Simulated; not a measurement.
## Run report: Sr8Bi2Ti6O24, single-point calculation

- system: Sr8Bi2Ti6O24 (defect cell, 40 atoms in the cell)
- method: DFT, HSE06, PAW, plane waves (unnamed code)

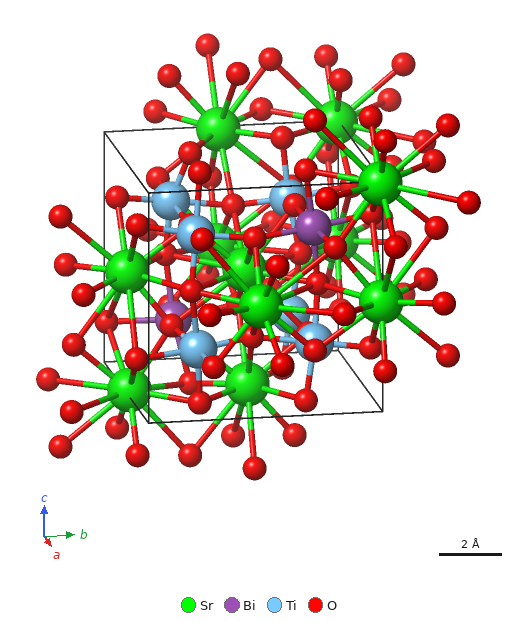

The input geometry (ball-and-stick view of the cell of the calculation, seen slightly off an axis; bonded neighbours outside the cell are drawn too).

### The input
```yaml
crystal:
  lattice:
    - [7.782821, 0.000000, 0.000000]
    - [0.000000, 7.782821, 0.000000]
    - [0.000000, 0.000000, 7.782821]
  atoms:
    - { symbol: Sr, position: [0.999296, 0.989875, 0.990991] }
    - { symbol: Sr, position: [0.001839, 0.993348, 0.477194] }
    - { symbol: Sr, position: [0.006616, 0.487056, 0.988777] }
    - { symbol: Sr, position: [0.003349, 0.479765, 0.484492] }
    - { symbol: Sr, position: [0.502403, 0.013048, 0.011218] }
    - { symbol: Sr, position: [0.492498, 0.006156, 0.522812] }
    - { symbol: Sr, position: [0.507981, 0.515357, 0.012607] }
    - { symbol: Sr, position: [0.495935, 0.506292, 0.508226] }
    - { symbol: Bi, position: [0.259411, 0.247009, 0.242470] }
    - { symbol: Bi, position: [0.751728, 0.750162, 0.747450] }
    - { symbol: Ti, position: [0.241422, 0.238675, 0.752509] }
    - { symbol: Ti, position: [0.258730, 0.748253, 0.238706] }
    - { symbol: Ti, position: [0.247125, 0.741342, 0.739964] }
    - { symbol: Ti, position: [0.747937, 0.258675, 0.241247] }
    - { symbol: Ti, position: [0.745942, 0.249835, 0.740099] }
    - { symbol: Ti, position: [0.759688, 0.754573, 0.249072] }
    - { symbol: O, position: [0.289696, 0.312602, 0.968905] }
    - { symbol: O, position: [0.218660, 0.220392, 0.515914] }
    - { symbol: O, position: [0.225603, 0.718459, 0.998632] }
    - { symbol: O, position: [0.273716, 0.784650, 0.506416] }
    - { symbol: O, position: [0.718193, 0.272330, 0.000334] }
    - { symbol: O, position: [0.786357, 0.224777, 0.506610] }
    - { symbol: O, position: [0.780777, 0.713550, 0.004693] }
    - { symbol: O, position: [0.711167, 0.777067, 0.491587] }
    - { symbol: O, position: [0.983710, 0.281657, 0.224737] }
    - { symbol: O, position: [0.999335, 0.229605, 0.786246] }
    - { symbol: O, position: [0.990592, 0.712451, 0.277334] }
    - { symbol: O, position: [0.006803, 0.795955, 0.725449] }
    - { symbol: O, position: [0.530100, 0.187891, 0.289988] }
    - { symbol: O, position: [0.507437, 0.271224, 0.715713] }
    - { symbol: O, position: [0.498538, 0.775979, 0.218695] }
    - { symbol: O, position: [0.493314, 0.720223, 0.777040] }
    - { symbol: O, position: [0.193207, 0.973886, 0.227489] }
    - { symbol: O, position: [0.277019, 0.003124, 0.788362] }
    - { symbol: O, position: [0.274330, 0.519491, 0.299375] }
    - { symbol: O, position: [0.218967, 0.509454, 0.713100] }
    - { symbol: O, position: [0.786059, 0.989134, 0.221580] }
    - { symbol: O, position: [0.717798, 0.006763, 0.784825] }
    - { symbol: O, position: [0.710571, 0.496884, 0.273611] }
    - { symbol: O, position: [0.787102, 0.493440, 0.721845] }
  symmetry: { detect: false }
kpoints:
  mp_grid: { grid: [1, 1, 1], shift: [0.25, 0.25, 0.25] }
hamiltonian:
  xc: hse06
scf:
  occupations: { method: fermi_dirac, width: 0.01 }
output:
  forces: true
  eigenvalues: true
  populations: true
  eigenstates: { kpoints: [[0.25, 0.25, 0.25]], e_range: [-6.0, 6.0], localisation: true }
```

Command:
```bash
dft run in.yaml --threads 8 --pin off --max-ram 13300MiB --runs-dir r --events-out ev --progress --plain
```

### What the program printed
```
Pseudopotentials: kind: paw
Functional definition: HSE06
  parameter a = 0.25
  parameter omega = 0.11/bohr
  exchange = pbe_x - a*pbe_x_sr(omega) + a*exact_x_sr(omega)
  correlation = pbe_c
Crystal: 40 atoms, lattice volume = 471.423 Å³
Basis set: ecut = 420 eV, 9171 PW (Γ), exchange–correlation on 108×108×108 points (8 copies of the dense FFT grid, shifted against one another)
Bands: 203, of which v1, the nominal top of the filled ones, is band 163 counted from 1 (162 counted from 0)
Symmetry: 1 space group operations
k-points: 1
Non-local potential: Sr, projectors of the file, l = 0: 3, l = 1: 2, l = 2: 2
Non-local potential: Bi, projectors of the file, l = 0: 2, l = 1: 2, l = 2: 2, l = 3: 2
Non-local potential: Ti, projectors of the file, l = 0: 3, l = 1: 2, l = 2: 3, l = 3: 1
Non-local potential: O, projectors of the file, l = 0: 2, l = 1: 2, l = 2: 1
PAW form: soft (Blöchl's): semilocal exchange-correlation on the pseudo side does not see the compensation charge
PAW frozen core: Sr, regenerated for the run's functional, and the local potential with it (the file was generated under x = pbe(κ = 0.804, μ = 0.2195149727645171), c = pbe(β = 0.06672455060314922))
PAW frozen core: Bi, regenerated for the run's functional, and the local potential with it (the file was generated under x = pbe(κ = 0.804, μ = 0.2195149727645171), c = pbe(β = 0.06672455060314922))
PAW frozen core: Ti, regenerated for the run's functional, and the local potential with it (the file was generated under x = pbe(κ = 0.804, μ = 0.2195149727645171), c = pbe(β = 0.06672455060314922))
PAW frozen core: O, regenerated for the run's functional, and the local potential with it (the file was generated under x = pbe(κ = 0.804, μ = 0.2195149727645171), c = pbe(β = 0.06672455060314922))
PAW one-centre angular grid: Sr, 110 points (default); XC on 64 Gauss nodes
PAW one-centre angular grid: Bi, 590 points (default); XC on 64 Gauss nodes
PAW one-centre angular grid: Ti, 590 points (default); XC on 64 Gauss nodes
PAW one-centre angular grid: O, 110 points (default); XC on 96 Gauss nodes
Initial density: superposition of atomic densities (neutral atoms: chi_scale 0, normalization atom), corrected by the library's trained network
Initial wavefunctions: pseudopotential atomic-orbital guess
Functional: x = pbe(κ = 0.804, μ = 0.2195149727645171), c = pbe(β = 0.06672455060314922), warm-up for x = pbe(κ = 0.804, μ = 0.2195149727645171) + 0.25 (exact − pbe) at short range (hse, ω = 0.20786987370883472 Å⁻¹), c = pbe(β = 0.06672455060314922); HSE06 as pw.x's `hse` composes it (authors' and Libxc's form: `xc: wpbeh`)
SCF iter   1: F=—  HF=-81810.536429 eV  |F-HF|=—  |Δ(HF+E_count)|=         —  Δρ=5.43e-3  dr2=3.08e-1  ethr=1.77e-3  ⟨swp⟩=19.0  Hψ=1019  notcnv=0
preconditioner: auto → none  [insulator: Δε(μ)=1.225 eV  Ē_g=14.052 eV  σ=0.010 eV  W_gap=1.00  n_scr=146 (ndim 8)  ℏωp=27.7 eV  f_vac=0.000  D(μ)=0.00/eV (n_scr^D=0)]
SCF iter   2: F=—  HF=-81810.471592 eV  |F-HF|=—  |Δ(HF+E_count)|=   6.48e-2  Δρ=2.76e-3  dr2=3.88e-2  ethr=9.44e-5  ⟨swp⟩=10.0  Hψ=571  notcnv=0
SCF iter   3: F=—  HF=-81810.464469 eV  |F-HF|=—  |Δ(HF+E_count)|=   7.12e-3  Δρ=8.96e-4  dr2=3.99e-3  ethr=1.19e-5  ⟨swp⟩=9.0  Hψ=543  notcnv=0  defer=1
SCF iter   4: F=—  HF=-81810.463920 eV  |F-HF|=—  |Δ(HF+E_count)|=   5.49e-4  Δρ=2.84e-4  dr2=4.24e-4  ethr=1.22e-6  ⟨swp⟩=7.0  Hψ=596  notcnv=0  defer=3
iter 5 solved again at ethr=5.61e-9 eV; its pass at ethr=1.30e-7 eV (dr2=1.83e-5 eV) is discarded
SCF iter   5: F=-81810.463844 eV  HF=-81810.463851 eV  |F-HF|=7.18e-6  |Δ(HF+E_count)|=   6.86e-5  Δρ=8.71e-5  dr2=1.90e-5  ethr=5.61e-9  ⟨swp⟩=4.0  Hψ=883  notcnv=0
SCF 1 stopped early in 5 iterations: F = -81810.463844 eV  dr2 = 1.90e-5
  greatest PAW one-centre occupation: 0.999 electrons in one spin orbital (limit 2), on the Ti atom at site 14 (counted from 0), in its partial waves of l = 0
Initial density: handed on by an earlier stage of this run
Initial wavefunctions: those handed on with the density
Functional: x = pbe(κ = 0.804, μ = 0.2195149727645171) + 0.25 (exact − pbe) at short range (hse, ω = 0.20786987370883472 Å⁻¹), c = pbe(β = 0.06672455060314922); HSE06 as pw.x's `hse` composes it (authors' and Libxc's form: `xc: wpbeh`)
Exchange kernel: α = 0.2500, screened, ω = 0.2079 Å⁻¹, Wigner–Seitz truncation, v(0) = 760.8953 eV·Å³, q-mesh 1×1×1, nearest image of the exchange supercell L = 7.78 Å, pair-density grid 40×40×40, without the augmentation charges, whose exchange is taken in its separable form (sized by the pseudopotential files, 54×54×54 at the most)
Frozen-core exchange: fock
SCF iter   1: F=—  HF=-81833.462669 eV  |F-HF|=—  |Δ(HF+E_count)|=         —  Δρ=2.35e-2  dr2=3.94e0  ethr=5.83e-8  ⟨swp⟩=14.0  Hψ=1387  notcnv=0
preconditioner: auto → none  [insulator: Δε(μ)=1.820 eV  Ē_g=16.843 eV  σ=0.010 eV  W_gap=1.00  n_scr=146 (ndim 8)  ℏωp=27.7 eV  f_vac=0.000  D(μ)=0.00/eV (n_scr^D=0)]
SCF iter   2: F=—  HF=-81833.215790 eV  |F-HF|=—  |Δ(HF+E_count)|=   2.47e-1  Δρ=2.55e-2  dr2=3.79e0  ethr=5.83e-8  ⟨swp⟩=10.0  Hψ=1279  notcnv=0
SCF iter   3: F=—  HF=-81832.477154 eV  |F-HF|=—  |Δ(HF+E_count)|=   7.39e-1  Δρ=4.26e-3  dr2=9.65e-2  ethr=5.83e-8  ⟨swp⟩=10.0  Hψ=1146  notcnv=0
SCF iter   4: F=—  HF=-81832.653928 eV  |F-HF|=—  |Δ(HF+E_count)|=   1.77e-1  Δρ=2.96e-3  dr2=5.34e-2  ethr=5.83e-8  ⟨swp⟩=5.0  Hψ=942  notcnv=0
SCF iter   5: F=—  HF=-81832.641981 eV  |F-HF|=—  |Δ(HF+E_count)|=   1.19e-2  Δρ=1.13e-3  dr2=9.64e-3  ethr=5.83e-8  ⟨swp⟩=5.0  Hψ=884  notcnv=0
SCF iter   6: F=—  HF=-81832.640595 eV  |F-HF|=—  |Δ(HF+E_count)|=   1.39e-3  Δρ=4.82e-4  dr2=1.06e-3  ethr=5.83e-8  ⟨swp⟩=5.0  Hψ=687  notcnv=0
SCF iter   7: F=—  HF=-81832.643411 eV  |F-HF|=—  |Δ(HF+E_count)|=   2.82e-3  Δρ=4.79e-4  dr2=1.06e-3  ethr=5.83e-8  ⟨swp⟩=5.0  Hψ=655  notcnv=0
SCF iter   8: F=-81832.643143 eV  HF=-81832.643162 eV  |F-HF|=1.85e-5  |Δ(HF+E_count)|=   2.50e-4  Δρ=9.23e-5  dr2=4.68e-5  ethr=5.83e-8  ⟨swp⟩=4.0  Hψ=553  notcnv=0
SCF 2 stopped early in 8 iterations: F = -81832.643143 eV  dr2 = 4.68e-5
  Residual-converged pass: ⟨swp⟩=5.0  Hψ=646  notcnv=0  max |occ|·‖R‖ = 5.7e-6 eV (tolerance 6.7e-6 eV)  dr2=4.63e-5  dr2_onsite=3.30e-6  max |Δocc| = 0.0e0
  greatest PAW one-centre occupation: 1.000 electrons in one spin orbital (limit 2), on the Ti atom at site 14 (counted from 0), in its partial waves of l = 0
hybrid outer 1: dexx = +2.051e-1 eV, tail = 3.57e-4 eV
SCF iter   1: F=—  HF=-81832.638782 eV  |F-HF|=—  |Δ(HF+E_count)|=         —  Δρ=8.22e-5  dr2=2.26e-5  ethr=5.47e-7  ⟨swp⟩=6.0  Hψ=485  notcnv=0
preconditioner: auto → none  [insulator: Δε(μ)=1.685 eV  Ē_g=16.380 eV  σ=0.010 eV  W_gap=1.00  n_scr=146 (ndim 8)  ℏωp=27.7 eV  f_vac=0.000  D(μ)=0.00/eV (n_scr^D=0)]
SCF iter   2: F=—  HF=-81832.638781 eV  |F-HF|=—  |Δ(HF+E_count)|=   1.17e-6  Δρ=3.05e-5  dr2=2.83e-6  ethr=5.36e-9  ⟨swp⟩=4.0  Hψ=467  notcnv=0
SCF iter   3: F=—  HF=-81832.638787 eV  |F-HF|=—  |Δ(HF+E_count)|=   6.34e-6  Δρ=2.14e-5  dr2=2.04e-6  ethr=5.72e-10  ⟨swp⟩=5.0  Hψ=586  notcnv=0
SCF iter   4: F=—  HF=-81832.638787 eV  |F-HF|=—  |Δ(HF+E_count)|=   3.47e-7  Δρ=6.31e-6  dr2=3.21e-7  ethr=5.72e-10  ⟨swp⟩=4.0  Hψ=427  notcnv=0
SCF iter   5: F=—  HF=-81832.638786 eV  |F-HF|=—  |Δ(HF+E_count)|=   5.16e-8  Δρ=2.37e-6  dr2=3.85e-8  ethr=7.21e-11  ⟨swp⟩=3.0  Hψ=465  notcnv=0
SCF iter   6: F=—  HF=-81832.638787 eV  |F-HF|=—  |Δ(HF+E_count)|=   1.34e-7  Δρ=3.29e-6  dr2=4.21e-8  ethr=7.34e-12 (applied; sched 6.46e-12)  ⟨swp⟩=6.0  Hψ=651  notcnv=0
SCF iter   7: F=-81832.638787 eV  HF=-81832.638787 eV  |F-HF|=1.43e-9  |Δ(HF+E_count)|=   9.63e-9  Δρ=7.71e-7  dr2=2.50e-9  ethr=6.46e-12  ⟨swp⟩=4.0  Hψ=455  notcnv=0
SCF 3 converged in 7 iterations: F = -81832.638787 eV  dr2 = 2.50e-9
  Residual-converged pass: ⟨swp⟩=3.0  Hψ=436  notcnv=0  max |occ|·‖R‖ = 1.3e-6 eV (tolerance 2.0e-6 eV)  dr2=2.55e-9  dr2_onsite=1.62e-10  max |Δocc| = 0.0e0
```

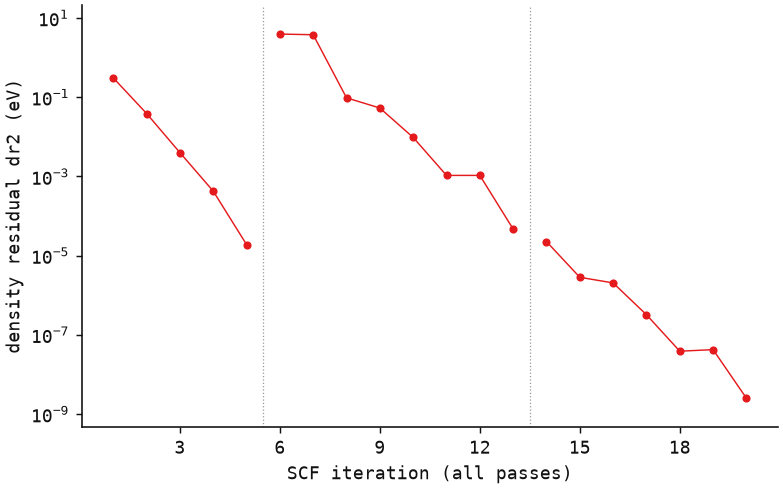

Convergence of the self-consistent field: density residual dr2 against the SCF iteration. The run starts with a semilocal functional; after that each stretch between dotted lines is one SCF of the hybrid functional between two exact rebuilds of the exchange operator by the outer loop. Early passes are stopped at a loose threshold. The passes take 5, 8 and 7 iterations.

```
hybrid outer 2: dexx = +7.050e-6 eV, tail = 5.54e-8 eV, Δε = 5.35e-3 eV (about 7.70e-5 eV left of the loop's levels), ΔF = 8.62e-3 eV/Å (tail 7.66e-4)
NSCF: frozen V_eff on 1 k-points
hybrid SCF converged: 2 outer / 15 inner (+5 warm-up), last move |dexx| = 7.05e-6 eV, tail = 5.54e-8 eV
Stability not checked: this state was not tested for a lower state beside it, because the functional holds exact exchange (a hybrid, or Hartree-Fock), whose exchange loop this test does not read (fock_operator; see scf.lower_state_search)
Free energy (F): -81832.638787 eV
Harris-Foulkes:  -81832.638787 eV  (|F-HF|=1.43e-9)
Internal energy: -81832.638787 eV  (E = F + TS)
E sigma→0 (E₀):  -81832.638787 eV
Fermi energy:    12.379619 eV
--- Per-component energies (eV) ---
  E_band       = -1817.432593
  E_kinetic    = 8530.204384
  E_local      = -19353.786306  (includes V_loc(G=0)·N_el)
  E_nonlocal   = 3887.239554
  E_hartree    = 6591.950191
  E_xc         = -3280.278493
  E_vxc        = -3696.917677  (∫ρ·V_xc dr)
  E_exx        = -970.802450  (= α·E_x^exact, valence–valence)
  E_paw        = -52828.306001  (= ΣΔE_a)
  E_vpaw       = -2426.525638  (= ΣTr[D̂ρ^β])
  E_aug_tail   = 0.058158  (compensation charges beyond the density's cutoff)
  E_ewald      = -24404.573142
  E_core_change = -4.344683  (= ΣΔE_core)
  E_smearing   = -0.000000  (= −TS)
  E_closure    = 0.000001  (closes the sum)
  Σ components = -81832.638787   (vs F -81832.638787, Δ=0.00e0)
--- Forces (eV/Å), atoms counted from 1 ---
  atom   1  Sr     0.01434674     0.02513102     0.03871548
  atom   2  Sr     0.01607358     0.02351946    -0.00108350
  atom   3  Sr     0.00432790     0.01287160     0.02143885
  atom   4  Sr     0.02073913     0.00225942     0.00390662
  atom   5  Sr    -0.00984571    -0.00256539    -0.00236903
  atom   6  Sr     0.00368588     0.00614074    -0.05151572
  atom   7  Sr    -0.03256242    -0.04258505    -0.02684729
  atom   8  Sr    -0.00785360    -0.01051181    -0.02407993
  atom   9  Bi    -0.11917580     0.01578131     0.14312979
  atom  10  Bi    -0.01067708     0.00271139     0.01933932
  atom  11  Ti     0.05624707     0.07343760     0.01292257
  atom  12  Ti    -0.09059734     0.03294474     0.06068508
  atom  13  Ti    -0.00385723    -0.08584921    -0.06760334
  atom  14  Ti    -0.02180629    -0.05322961     0.04409758
  atom  15  Ti    -0.04916350    -0.00662422    -0.07411410
  atom  16  Ti     0.10848707     0.05263050    -0.00691376
  atom  17  O     -0.14288567    -0.20373074    -0.19393991
  atom  18  O      0.07822117     0.03585360     0.11448763
  atom  19  O      0.04109856     0.03462691     0.01462938
  atom  20  O     -0.02552069    -0.06112532     0.20534960
  atom  21  O      0.03938438     0.00686441     0.02807939
  atom  22  O     -0.08537298     0.04840968     0.21967382
  atom  23  O     -0.10164570     0.14467083    -0.40158564
  atom  24  O      0.19198594    -0.09079657     0.44806942
  atom  25  O     -0.11930011    -0.05794916     0.01903718
  atom  26  O      0.03067639    -0.01759222    -0.03894174
  atom  27  O     -0.25048686     0.06467571    -0.03735495
  atom  28  O     -0.44145496    -0.19017194     0.05264603
  atom  29  O      0.15895415     0.20998667    -0.11912713
  atom  30  O      0.20371274    -0.03544508     0.02329351
  atom  31  O     -0.04255928    -0.02786833     0.01724914
  atom  32  O      0.41000267     0.09176130    -0.13573097
  atom  33  O      0.20626500    -0.16466199    -0.01168004
  atom  34  O     -0.05037095     0.07863611    -0.03727772
  atom  35  O     -0.00890482     0.09698462    -0.17866516
  atom  36  O      0.03470809     0.27009773     0.01481521
  atom  37  O     -0.03907398    -0.21953271     0.01687370
  atom  38  O      0.13106735    -0.43043460    -0.15758785
  atom  39  O      0.05247932    -0.05795538    -0.02404851
  atom  40  O     -0.14940725     0.42860228     0.07200685
  max |Σ_I F_I| component: 5.91e-5 eV/Å
--- Band table (eV) ---
  k-point 0: bands = ["-50.8108", "-50.7344", "-50.7262", "-50.2311", "-50.2271", "-50.1982", "-25.6015", "-25.5259", "-25.5152", "-25.4623", "-25.4496", "-25.4078", "-25.3953", "-25.3825", "-25.3820", "-25.0644", "-25.0521", "-25.0263", "-24.9405", "-24.9266", "-24.9210", "-24.9060", "-24.8985", "-24.8681", "-24.5315", "-24.4267", "-24.3282", "-24.3119", "-24.2932", "-24.2200", "-24.1951", "-24.1696", "-15.0880", "-15.0856", "-14.2265", "-14.2067", "-14.2024", "-12.7719", "-12.7573", "-12.3225",
      "-12.2863", "-12.2788", "-11.2403", "-9.9150", "-9.8873", "-9.8331", "-9.7105", "-9.2325", "-9.1800", "-8.9274", "-8.8115", "-8.7451", "-8.5317", "-8.4834", "-8.3932", "-8.3162", "-8.2751", "-8.2618", "-8.1839", "-8.1186", "-8.0810", "-8.0340", "-7.9800", "-7.9214", "-7.8115", "-7.7856", "-5.4571", "-5.3171", "-5.2850", "-5.2492", "-5.2239", "-5.2079", "-5.1746", "-5.1410", "-5.1158", "-5.0774", "-5.0497", "-5.0256", "-5.0036", "-4.9304",
      "-4.8928", "-4.8310", "-4.7847", "-4.7334", "-4.7226", "-4.7055", "-4.6694", "-4.6345", "-4.5021", "-4.4947", "-0.3802", "0.4870", "3.8338", "3.8880", "4.0300", "4.9072", "4.9512", "5.0893", "5.2824", "5.3197", "5.3563", "5.4316", "5.4920", "5.5307", "5.6422", "5.6677", "5.7392", "5.8177", "6.0024", "6.0787", "6.0973", "6.1538", "6.1993", "6.2916", "6.3306", "6.3791", "6.4606", "6.4887", "6.5240", "6.5598",
      "6.5910", "6.6570", "6.7685", "6.8581", "6.9057", "6.9387", "6.9985", "7.1131", "7.2103", "7.2581", "7.3761", "7.3946", "7.4547", "7.5197", "7.5713", "7.6160", "7.7138", "7.7864", "7.9515", "8.0556", "8.1744", "8.2013", "8.2679", "8.3149", "8.4007", "8.4393", "8.4696", "8.5308", "8.5628", "8.5970", "8.6435", "8.7214", "8.7466", "8.7810", "8.8465", "8.9304", "8.9751", "9.0136", "9.0763", "9.2203",
      "9.3301", "9.3579", "11.5372", "13.2221", "14.3779", "14.4445", "14.5032", "14.7719", "14.8759", "14.9203", "15.0129", "15.0530", "15.2178", "15.5025", "15.5789", "15.5901", "15.6495", "15.7116", "15.7401", "15.7995", "15.8374", "15.8816", "16.8180", "16.8911", "16.9403", "17.1054", "17.1650", "17.3659", "17.5728", "17.7054", "17.8902", "18.0291", "18.1083", "18.4024", "18.4951", "18.6410", "18.8266", "18.9566", "18.9910", "19.0372",
      "19.0918", "19.1572", "19.2379"]
--- Löwdin populations: 40 sites ---
  site symbol       q [e]
     0     Sr      8.2434
     1     Sr      8.2506
     2     Sr      8.2502
     3     Sr      8.2492
     4     Sr      8.2456
     5     Sr      8.2467
     6     Sr      8.2470
     7     Sr      8.2421
     8     Bi     13.5632
     9     Bi     12.9599
    10     Ti     10.6596
    11     Ti     10.6506
    12     Ti     10.6284
    13     Ti     10.6539
    14     Ti     10.6218
    15     Ti     10.6295
    16      O      6.9634
    17      O      6.9797
    18      O      6.9534
    19      O      6.9394
    20      O      6.9550
    21      O      6.9310
    22      O      6.9672
    23      O      6.9544
    24      O      6.9810
    25      O      6.9529
    26      O      6.9233
    27      O      6.9520
    28      O      6.9662
    29      O      6.9504
    30      O      6.9561
    31      O      6.9731
    32      O      6.9719
    33      O      6.9630
    34      O      6.9751
    35      O      6.9161
    36      O      6.9344
    37      O      6.9665
    38      O      6.9627
    39      O      6.9558
  spilling = 0.008326 (of n_electrons = 326.000000)
```

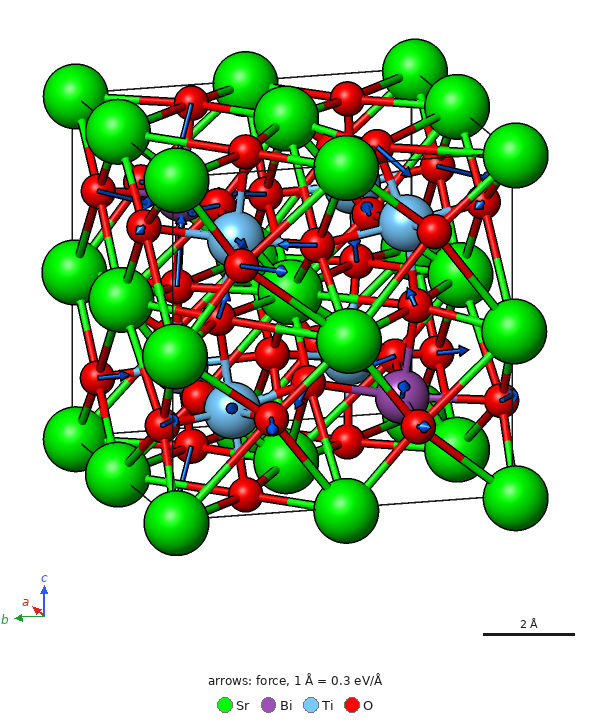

Forces on the atoms as blue arrows (ball-and-stick view of the cell of the calculation, seen at an oblique angle); the smallest are left out. The largest act on O24 (0.50 eV/Å); O28 (0.48 eV/Å); O38 (0.48 eV/Å); O40 (0.46 eV/Å), among others. Atoms are counted from 1 in the order of the input and aren't labelled in the picture. 

### Results in brief

| quantity | value |
| --- | --- |
| outcome | converged |
| electrons treated | 326 |
| free energy | −81832.6388 eV |
| Fermi energy | 12.380 eV |
| largest force (length of the vector) | 0.496 eV/Å |
| hardware | 8 threads of Intel Xeon, 14 GiB of memory available, shared host |
| wall time | 53 s (CPU time 6 min) |
| peak memory | 2.2 GiB |

Spin–orbit coupling is left out, which matters for Bi. The k-point mesh is coarse for a cell of this size, so the results may not be converged.
